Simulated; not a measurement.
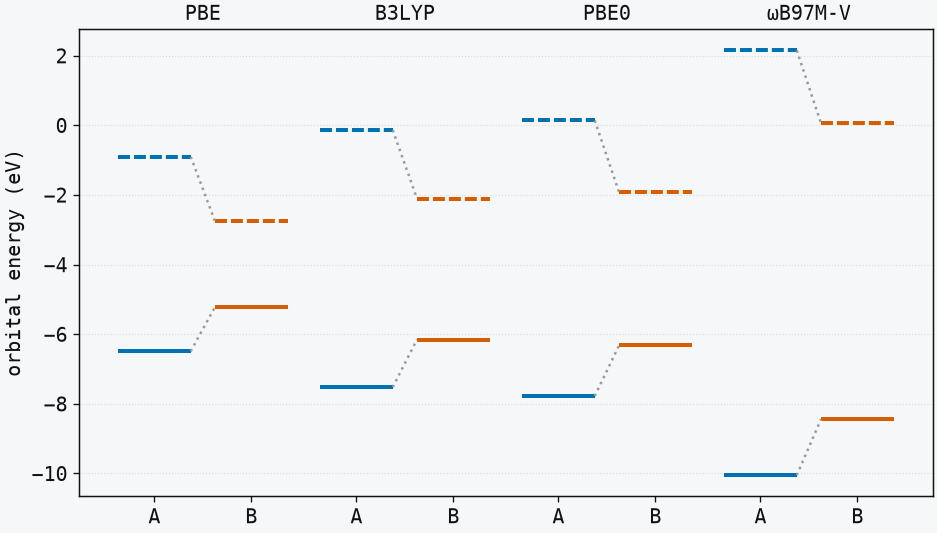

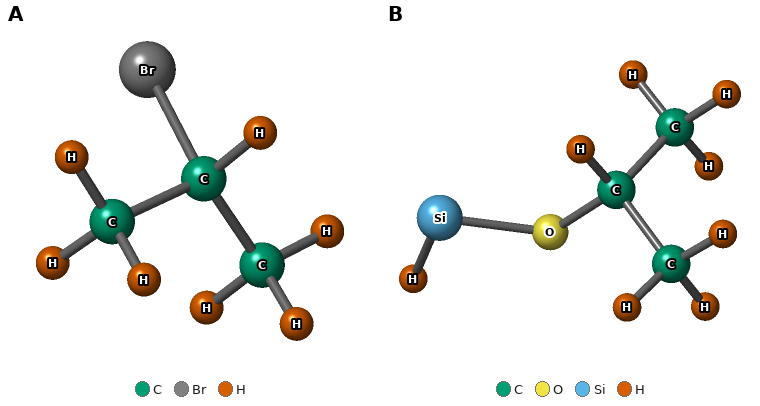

One change: A, C₃H₇Br (SMILES CC(C)Br), becomes B, C₃H₈OSi (SMILES CC(C)O[SiH]). Br on C is replaced by SiHO (bound through O). HOMO (solid) and LUMO (dashed) computed in def2-TZVPP at PBE0-D4/def2-TZVP geometries, both minima by their frequencies, gas phase. Empty levels above zero depend strongly on the basis.

### What does the change do to HOMO and LUMO?

PBE: the HOMO rises by 1.27 eV, the LUMO falls by 1.85 eV, and the separation goes from 5.59 to 2.47 eV. B3LYP: the HOMO rises by 1.37 eV, the LUMO falls by 1.97 eV, and the separation goes from 7.39 to 4.05 eV. PBE0: the HOMO rises by 1.45 eV, the LUMO falls by 2.06 eV, and the separation goes from 7.92 to 4.41 eV. ωB97M-V: the HOMO rises by 1.61 eV, the LUMO falls by 2.09 eV, and the separation goes from 12.20 to 8.50 eV.

### Do the functionals agree on the effect?

They agree on the direction for both levels; the HOMO shift lies between 1.27 and 1.61 eV and the LUMO shift between −2.09 and −1.85 eV, while the separations themselves differ by up to 6.6 eV between functionals.

Known limits of this run: one conformer of each flexible molecule.
